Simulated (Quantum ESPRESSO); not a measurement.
# blue phosphorene, 1 layer: a series in biaxial strain, part 3 of 5

What law, if any, do the results for blue phosphorene, 1 layer follow against biaxial strain?

Quantum ESPRESSO 7.5; plane-wave DFT, PBE, GBRV ultrasoft pseudopotentials.

So far. Step 2 (Relaxing cell and ions of the reference):  The last row is no step: it is a fresh SCF in the final cell with a new plane-wave basis, +0 meV from the row before. Step 3 (Relaxation with pw.x, -4 %): The relaxation lowers the energy by 4 meV an atom.

## 5. Potential by pp.x, -4 %

plot_num = 11 writes the bare and Hartree potential, from which vacuum levels or, in a crystal, the mean potential are read.

m0.pot.in

```
&inputpp
  prefix = 'm0.scf'
  outdir = './out'
  filplot = 'm0.pot.dat'
  plot_num = 11
/
```

Run with:

```sh
$ OMP_NUM_THREADS=1 mpirun -n 4 pp.x -in m0.pot.in > m0.pot.out
```

Output:

```text
[banner, memory and clock lines left out]
Program POST-PROC v.7.5 starts

          URL

     ./out/m0.scf.save/

     IMPORTANT: XC functional enforced from input :
     Exchange-correlation= PBE
                           (   1   4   3   4   0   0   0)
     Any further DFT definition will be discarded
     Please, verify this is what you really want

     negative rho (up, down):  1.562E-04 0.000E+00

     Calling punch_plot, plot_num =  11
     Writing data to file  m0.pot.dat
     Message from routine chdens:
     namelist plot not found or invalid, exiting
```

Run time: 0.77 s. Hardware: 4 MPI ranks of Arm Neoverse V1, shared host; peak memory 0.09 GiB; 2.8 s of CPU time.

Read from the output:

| Quantity | Value |
| --- | --- |
| slope of the potential above | 8.69e-5 eV/Å |
| upper vacuum line continued to the top atoms, over the valence top | 5.665 eV |
| slope of the potential below | -6.57e-5 eV/Å |
| lower vacuum line continued to the bottom atoms, over the valence top | 5.665 eV |
| vacuum level at the upper face over the valence top of the mesh | 5.665 eV |
| vacuum level at the lower face over the valence top of the mesh | 5.665 eV |

Electrostatic potential energy of an electron; zero at the highest filled level of the SCF mesh. The potential energy, planar mean by z:

```tsv
z (Å)	potential energy, planar mean (eV)
0	5.67
1	5.67
2	5.67
3	5.67
4	5.66
5	5.62
6	4.92
7	-6.00
8	-9.75
9	-11.7
10	4.18
11	5.58
12	5.66
13	5.67
14	5.67
15	5.67
16	5.67
```

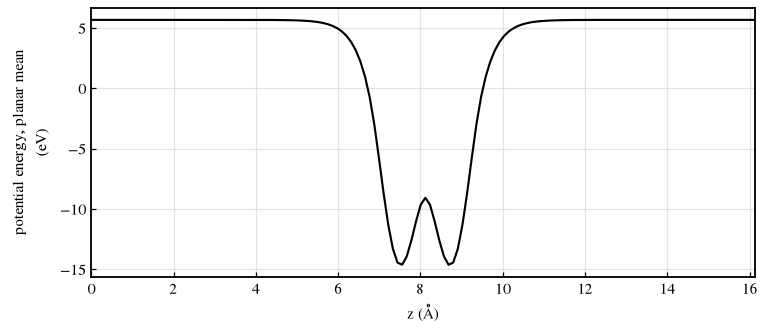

Potential energy, planar mean, plotted against z.

## 6. Bands along a path, -4 %

Bands along a path place the edges.

m0.bands.in

```
&control
  prefix = 'm0.bands'
  outdir = './out'
  pseudo_dir = './pseudo'
  calculation = 'bands'
/
&system
  ibrav = 0
  nat = 2
  ntyp = 1
  ecutwfc = 40
  ecutrho = 200
  occupations = 'smearing'
  smearing = 'fd'
  degauss = 0.002
  nbnd = 11
/
&electrons
  conv_thr = 1e-07
  mixing_beta = 0.4
  electron_maxstep = 120
  mixing_mode = 'plain'
/
ATOMIC_SPECIES
  P   30.9738  p_pbe_v1.5.uspp.F.UPF
CELL_PARAMETERS angstrom
  3.14889525312000 0.00000000000000 0.00000000000000
  -1.57444762656000 2.72702328288000 0.00000000000000
  0.00000000000000 0.00000000000000 16.24000000000000
ATOMIC_POSITIONS crystal
  P   0.666666666700 0.333333333300 0.460869501100
  P   0.333333333300 0.666666666700 0.539130498900
K_POINTS crystal_b
4
  0.0000000000 0.0000000000 0.0000000000 12
  0.5000000000 0.0000000000 0.0000000000 12
  0.3333333333 0.3333333333 0.0000000000 12
  0.0000000000 0.0000000000 0.0000000000 1
```

Run with:

```sh
$ cp -r out/m0.scf.save out/m0.bands.save
$ cp out/m0.scf.xml out/m0.bands.xml
$ OMP_NUM_THREADS=1 mpirun -n 4 pw.x -nk 4 -in m0.bands.in > m0.bands.out
```

Output:

```text
[banner, memory and clock lines left out]
Program PWSCF v.7.5 starts

          URL

     Atomic positions and unit cell read from directory:
     ./out/m0.bands.save/

     Message from routine setup:
     using ibrav=0 with symmetry is DISCOURAGED, use correct ibrav instead

     G-vector sticks info

     bravais-lattice index     =            0
     lattice parameter (alat)  =       5.9505  a.u.
     unit-cell volume          =     941.0868 (a.u.)^3
     number of atoms/cell      =            2
     number of atomic types    =            1
     number of electrons       =        10.00
     number of Kohn-Sham states=           11
     kinetic-energy cutoff     =      40.0000  Ry
     charge density cutoff     =     200.0000  Ry
     Exchange-correlation=  SLA  PW   PBX  PBC
                           (   1   4   3   4   0   0   0)

     celldm(1)=   5.950550  celldm(2)=   0.000000  celldm(3)=   0.000000
     celldm(4)=   0.000000  celldm(5)=   0.000000  celldm(6)=   0.000000

     crystal axes: (cart. coord. in units of alat)
               a(1) = (   1.000000   0.000000   0.000000 )
               a(2) = (  -0.500000   0.866025   0.000000 )
               a(3) = (   0.000000   0.000000   5.157364 )

     reciprocal axes: (cart. coord. in units 2 pi/alat)
               b(1) = (  1.000000  0.577350 -0.000000 )
               b(2) = (  0.000000  1.154701  0.000000 )
               b(3) = (  0.000000 -0.000000  0.193897 )

     PseudoPot. # 1 for P  read from file:
     ./pseudo/p_pbe_v1.5.uspp.F.UPF
     Pseudo is Ultrasoft + core correction, Zval =  5.0
     Generated by new atomic code, or converted to UPF format
     Using radial grid of  903 points,  6 beta functions with:
                l(1) =   0
                l(2) =   0
                l(3) =   1
                l(4) =   1
                l(5) =   2
                l(6) =   2
     Q(r) pseudized with  8 coefficients,  rinner =    1.300   1.300   1.300
                                                       1.300   1.300

     atomic species   valence    mass     pseudopotential
     P                 5.00    30.97380     P ( 1.00)

     12 Sym. Ops., with inversion, found

   Cartesian axes

     site n.     atom                  positions (alat units)
         1        P      tau(   1) = (   0.5000000   0.2886751   2.3768719  )
         2        P      tau(   2) = (  -0.0000000   0.5773503   2.7804924  )

     number of k points=    37  Fermi-Dirac smearing, width (Ry)=  0.0020
                       cart. coord. in units 2pi/alat
        k(    1) = (   0.0000000   0.0000000   0.0000000), wk =   0.0540541
        k(    2) = (   0.0416667   0.0240563   0.0000000), wk =   0.0540541
        k(    3) = (   0.0833333   0.0481125   0.0000000), wk =   0.0540541
        k(    4) = (   0.1250000   0.0721688   0.0000000), wk =   0.0540541
        k(    5) = (   0.1666667   0.0962250   0.0000000), wk =   0.0540541
        k(    6) = (   0.2083333   0.1202813   0.0000000), wk =   0.0540541
        k(    7) = (   0.2500000   0.1443376   0.0000000), wk =   0.0540541
        k(    8) = (   0.2916667   0.1683938   0.0000000), wk =   0.0540541
        k(    9) = (   0.3333333   0.1924501   0.0000000), wk =   0.0540541
        k(   10) = (   0.3750000   0.2165064   0.0000000), wk =   0.0540541
        k(   11) = (   0.4166667   0.2405626   0.0000000), wk =   0.0540541
        k(   12) = (   0.4583333   0.2646189   0.0000000), wk =   0.0540541
        k(   13) = (   0.5000000   0.2886751   0.0000000), wk =   0.0540541
        k(   14) = (   0.4861111   0.3127314   0.0000000), wk =   0.0540541
        k(   15) = (   0.4722222   0.3367877   0.0000000), wk =   0.0540541
        k(   16) = (   0.4583333   0.3608439   0.0000000), wk =   0.0540541
        k(   17) = (   0.4444444   0.3849002   0.0000000), wk =   0.0540541
        k(   18) = (   0.4305556   0.4089564   0.0000000), wk =   0.0540541
        k(   19) = (   0.4166667   0.4330127   0.0000000), wk =   0.0540541
        k(   20) = (   0.4027778   0.4570690   0.0000000), wk =   0.0540541
        k(   21) = (   0.3888889   0.4811252   0.0000000), wk =   0.0540541
        k(   22) = (   0.3750000   0.5051815   0.0000000), wk =   0.0540541
        k(   23) = (   0.3611111   0.5292377   0.0000000), wk =   0.0540541
        k(   24) = (   0.3472222   0.5532940   0.0000000), wk =   0.0540541
        k(   25) = (   0.3333333   0.5773503   0.0000000), wk =   0.0540541
        k(   26) = (   0.3055556   0.5292377   0.0000000), wk =   0.0540541
        k(   27) = (   0.2777778   0.4811252   0.0000000), wk =   0.0540541
        k(   28) = (   0.2500000   0.4330127   0.0000000), wk =   0.0540541
        k(   29) = (   0.2222222   0.3849002   0.0000000), wk =   0.0540541
        k(   30) = (   0.1944444   0.3367877   0.0000000), wk =   0.0540541
        k(   31) = (   0.1666667   0.2886751   0.0000000), wk =   0.0540541
        k(   32) = (   0.1388889   0.2405626   0.0000000), wk =   0.0540541
        k(   33) = (   0.1111111   0.1924501   0.0000000), wk =   0.0540541
        k(   34) = (   0.0833333   0.1443376   0.0000000), wk =   0.0540541
        k(   35) = (   0.0555556   0.0962250   0.0000000), wk =   0.0540541
        k(   36) = (   0.0277778   0.0481125   0.0000000), wk =   0.0540541
        k(   37) = (   0.0000000   0.0000000   0.0000000), wk =   0.0540541

     Dense  grid:    45133 G-vectors     FFT dimensions: (  27,  27, 144)

     Smooth grid:    32025 G-vectors     FFT dimensions: (  24,  24, 125)

     The potential is recalculated from file :
     ./out/m0.bands.save/charge-density

     negative rho (up, down):  1.562E-04 0.000E+00
     Starting wfcs are    8 randomized atomic wfcs +    3 random wfcs

     Band Structure Calculation
     Davidson diagonalization with overlap

     ethr =  1.00E-09,  avg # of iterations = 73.9

     End of band structure calculation

          k = 0.0000 0.0000 0.0000 (  3955 PWs)   bands (ev):

   -17.4635  -9.6232  -3.6082  -2.3269  -2.3269   1.6747   1.6747   2.2254
     2.4534   2.8981   4.1611

          k = 0.0417 0.0241 0.0000 (  3973 PWs)   bands (ev):

   -17.4326  -9.5976  -3.5868  -2.6083  -2.4084   1.6144   1.7752   2.3628
     2.5863   2.9311   4.1885

          k = 0.0833 0.0481 0.0000 (  3971 PWs)   bands (ev):

   -17.3398  -9.5221  -3.5241  -3.3002  -2.6259   1.3853   2.0409   2.5137
     3.0218   3.1525   4.2678

          k = 0.1250 0.0722 0.0000 (  3965 PWs)   bands (ev):

   -17.1857  -9.4011  -4.1806  -3.4230  -2.9234   1.0327   2.3882   2.6928
     3.1736   3.7605   4.4203

          k = 0.1667 0.0962 0.0000 (  3993 PWs)   bands (ev):

   -16.9708  -9.2451  -5.1158  -3.2944  -3.2515   0.6214   2.7233   2.9340
     3.3083   3.8299   4.7392

          k = 0.2083 0.1203 0.0000 (  3986 PWs)   bands (ev):

   -16.6964  -9.0808  -6.0236  -3.5773  -3.1545   0.1974   2.9687   3.0085
     3.2509   3.8686   5.0284

          k = 0.2500 0.1443 0.0000 (  4002 PWs)   bands (ev):

   -16.3642  -8.9858  -6.7984  -3.8808  -3.0356  -0.1987   2.3977   3.0925
     3.6209   4.1771   5.2673

          k = 0.2917 0.1684 0.0000 (  4000 PWs)   bands (ev):

   -15.9773  -9.1526  -7.2325  -4.1497  -2.9948  -0.5152   1.7962   3.1143
     4.0538   4.5384   5.3099

          k = 0.3333 0.1925 0.0000 (  4000 PWs)   bands (ev):

   -15.5408  -9.6879  -7.2107  -4.3766  -3.1048  -0.6890   1.2937   3.0766
     4.4428   4.7388   5.3691

          k = 0.3750 0.2165 0.0000 (  4000 PWs)   bands (ev):

   -15.0650 -10.3888  -6.9314  -4.5568  -3.3906  -0.7035   0.9206   3.0167
     4.2048   5.2017   5.8334

          k = 0.4167 0.2406 0.0000 (  4012 PWs)   bands (ev):

   -14.5742 -11.0847  -6.5616  -4.6873  -3.7860  -0.6257   0.6849   2.9598
     3.8206   5.8313   6.4394

          k = 0.4583 0.2646 0.0000 (  4014 PWs)   bands (ev):

   -14.1356 -11.6575  -6.2123  -4.7662  -4.1665  -0.5462   0.5736   2.9206
     3.5314   6.5258   7.0935

          k = 0.5000 0.2887 0.0000 (  4016 PWs)   bands (ev):

   -13.9321 -11.9072  -6.0502  -4.7926  -4.3418  -0.5162   0.5461   2.9068
     3.4235   7.1840   7.3046

          k = 0.4861 0.3127 0.0000 (  4022 PWs)   bands (ev):

   -13.9216 -11.9035  -6.0555  -4.8726  -4.3373  -0.4041   0.5383   2.8627
     3.4359   7.1943   7.3324

          k = 0.4722 0.3368 0.0000 (  4028 PWs)   bands (ev):

   -13.8902 -11.8931  -6.0816  -5.0755  -4.3241  -0.0953   0.5123   2.7432
     3.4740   7.2248   7.4062

          k = 0.4583 0.3608 0.0000 (  4032 PWs)   bands (ev):

   -13.8379 -11.8774  -6.1685  -5.3058  -4.3033   0.3517   0.4601   2.5809
     3.5407   7.2736   7.5066

          k = 0.4444 0.3849 0.0000 (  4022 PWs)   bands (ev):

   -13.7647 -11.8588  -6.3788  -5.4498  -4.2772   0.3704   0.8790   2.4162
     3.6423   7.3346   7.6206

          k = 0.4306 0.4090 0.0000 (  4044 PWs)   bands (ev):

   -13.6707 -11.8416  -6.7065  -5.4767  -4.2490   0.2333   1.4364   2.2857
     3.7922   7.3810   7.7460

          k = 0.4167 0.4330 0.0000 (  4056 PWs)   bands (ev):

   -13.5560 -11.8316  -7.0819  -5.4307  -4.2234   0.0491   1.9708   2.2118
     4.0161   7.2814   7.7785

          k = 0.4028 0.4571 0.0000 (  4064 PWs)   bands (ev):

   -13.4207 -11.8369  -7.4533  -5.3436  -4.2070  -0.1676   2.1995   2.4212
     4.3514   6.9678   7.8375

          k = 0.3889 0.4811 0.0000 (  4060 PWs)   bands (ev):

   -13.2650 -11.8678  -7.7895  -5.2289  -4.2086  -0.3922   2.2418   2.7383
     4.8181   6.6285   7.9810

          k = 0.3750 0.5052 0.0000 (  4052 PWs)   bands (ev):

   -13.0890 -11.9360  -8.0684  -5.0929  -4.2386  -0.5982   2.3285   2.9151
     5.3625   6.3802   8.1620

          k = 0.3611 0.5292 0.0000 (  4060 PWs)   bands (ev):

   -12.8931 -12.0520  -8.2738  -4.9391  -4.3076  -0.7616   2.4504   2.9691
     5.7171   6.4814   8.3698

          k = 0.3472 0.5533 0.0000 (  4076 PWs)   bands (ev):

   -12.6775 -12.2215  -8.3966  -4.7700  -4.4234  -0.8650   2.6002   2.9158
     5.7158   7.0776   8.1818

          k = 0.3333 0.5774 0.0000 (  4080 PWs)   bands (ev):

   -12.4425 -12.4425  -8.4362  -4.5879  -4.5879  -0.8999   2.7722   2.7722
     5.6911   7.7078   7.8792

          k = 0.3056 0.5292 0.0000 (  4078 PWs)   bands (ev):

   -13.0024 -11.9169  -8.2982  -5.0387  -4.1951  -0.7707   2.3132   3.1612
     5.7609   7.0057   7.2326

          k = 0.2778 0.4811 0.0000 (  4054 PWs)   bands (ev):

   -13.6435 -11.3223  -7.9421  -5.5801  -3.7864  -0.4290   1.7865   3.5668
     5.6477   6.6377   6.6617

          k = 0.2500 0.4330 0.0000 (  4032 PWs)   bands (ev):

   -14.2963 -10.6712  -7.4372  -6.1293  -3.4019   0.0576   1.3249   3.8983
     5.1575   6.0665   6.3308

          k = 0.2222 0.3849 0.0000 (  4018 PWs)   bands (ev):

   -14.9205  -9.9923  -6.8276  -6.6142  -3.0990   0.6348   1.0145   4.0185
     4.6469   5.3363   5.9205

          k = 0.1944 0.3368 0.0000 (  4016 PWs)   bands (ev):

   -15.4940  -9.3642  -6.9333  -6.1436  -2.9373   0.9051   1.2449   3.9159
     4.2425   4.6615   5.2834

          k = 0.1667 0.2887 0.0000 (  4012 PWs)   bands (ev):

   -16.0042  -8.9797  -6.8835  -5.4122  -2.9338   0.9753   1.7901   3.7775
     3.9822   4.0923   4.7538

          k = 0.1389 0.2406 0.0000 (  4006 PWs)   bands (ev):

   -16.4437  -8.9666  -6.3355  -4.6637  -3.0448   1.1265   2.1043   3.5156
     3.8067   3.9407   4.4446

          k = 0.1111 0.1925 0.0000 (  3996 PWs)   bands (ev):

   -16.8078  -9.1376  -5.4835  -3.9376  -3.2051   1.2678   2.1317   3.1202
     3.5533   4.1775   4.4447

          k = 0.0833 0.1443 0.0000 (  3986 PWs)   bands (ev):

   -17.0934  -9.3316  -4.5098  -3.3704  -3.2806   1.3867   2.0249   2.8006
     3.2830   4.0960   4.4217

          k = 0.0556 0.0962 0.0000 (  3980 PWs)   bands (ev):

   -17.2987  -9.4892  -3.5264  -3.4966  -2.7674   1.5087   1.8960   2.5661
     3.0724   3.4026   4.2981

          k = 0.0278 0.0481 0.0000 (  3978 PWs)   bands (ev):

   -17.4223  -9.5892  -3.5797  -2.6915  -2.4388   1.6239   1.7691   2.3912
     2.6507   2.9420   4.1975

          k = 0.0000 0.0000 0.0000 (  3955 PWs)   bands (ev):

   -17.4635  -9.6232  -3.6082  -2.3269  -2.3269   1.6747   1.6747   2.2254
     2.4534   2.8981   4.1611

     XML data file, pseudopotentials, collected wavefunctions

                                        0.00s GPU  (     725 calls)
```

Elapsed: 12 s, on 4 MPI ranks; peak memory 0.24 GiB; 49 s of CPU time.

Band numbers count within the set of bands kept for display. Electronic bands along the path, in eV, zero at the highest filled level of the SCF mesh; v1 is the highest filled band, c1 the lowest empty one:

```tsv
point	v4	v3	v2	v1	c1	c2	c3	c4
Γ	-7.30	-1.28	0.00	0.00	4.00	4.00	4.55	4.78
M	-9.58	-3.72	-2.47	-2.02	1.81	2.87	5.23	5.75
K	-10.12	-6.11	-2.26	-2.26	1.43	5.10	5.10	8.02
Γ	-7.30	-1.28	0.00	0.00	4.00	4.00	4.55	4.78
```

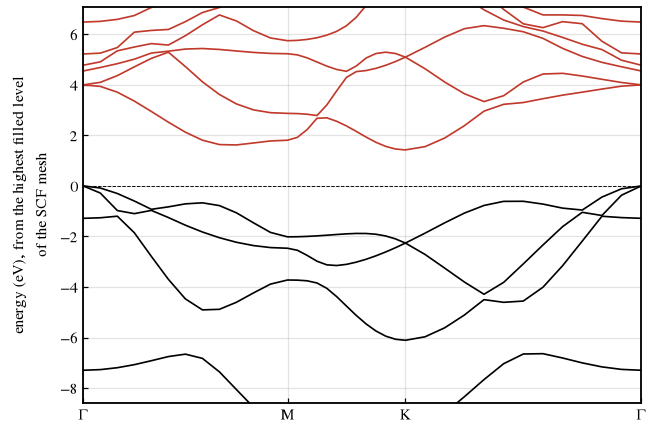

Electronic bands along the path; lines of filled and empty bands in two colours.

Along this path the valence top lies at Γ and the conduction bottom at K.

(Continued in part 4 of 5.)

[Logs are printed without paths, hosts, clocks, repeated set-up lines and the standing remarks that a program may print on its own settings, such as how far it seeks lower states.]

[Hosts, paths, dates, database ids (printed as entryN), source tags and the programs' standing remarks are cut or masked in the printed files.]

[Maps of the electrostatic potential energy from the unnamed code leave out the sawtooth potential of an applied field or a dipole correction, so their vacuum need not be flat; planar profiles and work functions include it.]
